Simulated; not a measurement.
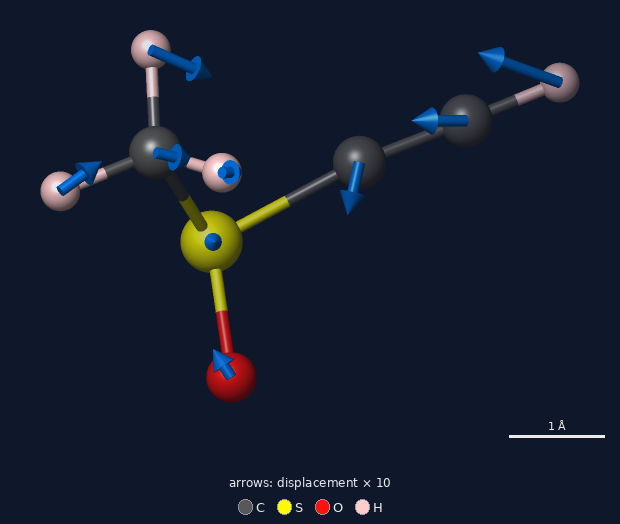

A relaxation of C3H4OS. The starting structure is drawn; blue arrows show the displacements, 10 times their true length. The two geometries are superimposed by the best rigid fit.

A ball-and-stick model, seen at a tilt.

The start comes from PBE-D4/def2-SVP.

All numbers below come from RKS PBE0-D4/def2-TZVP. Set-up: force threshold 0.005 eV/Å; at most 150 steps.

**Which element moves most?**

Hydrogen: up to 0.10 Å, against 0.06 Å for carbon.

**Describe the change and its energy.**

The energy falls by 12.5 kJ/mol in 9 geometry steps. The largest force component goes from 1.5 to 0.0029 eV/Å. An H atom moves most after the best rigid fit: 0.10 Å. Largest moves by element: H 0.10 Å, C 0.06 Å, O 0.04 Å, S 0.02 Å. Near-neighbour distances that change, for instance: C–S 1.850 → 1.802 Å, C–S 1.769 → 1.730 Å, O–S 1.509 → 1.472 Å, C–C 1.227 → 1.203 Å. Among the angles between lasting bonds that change: C–C–S 169.2° → 172.9°. The run took about 70 core-seconds on a shared host.
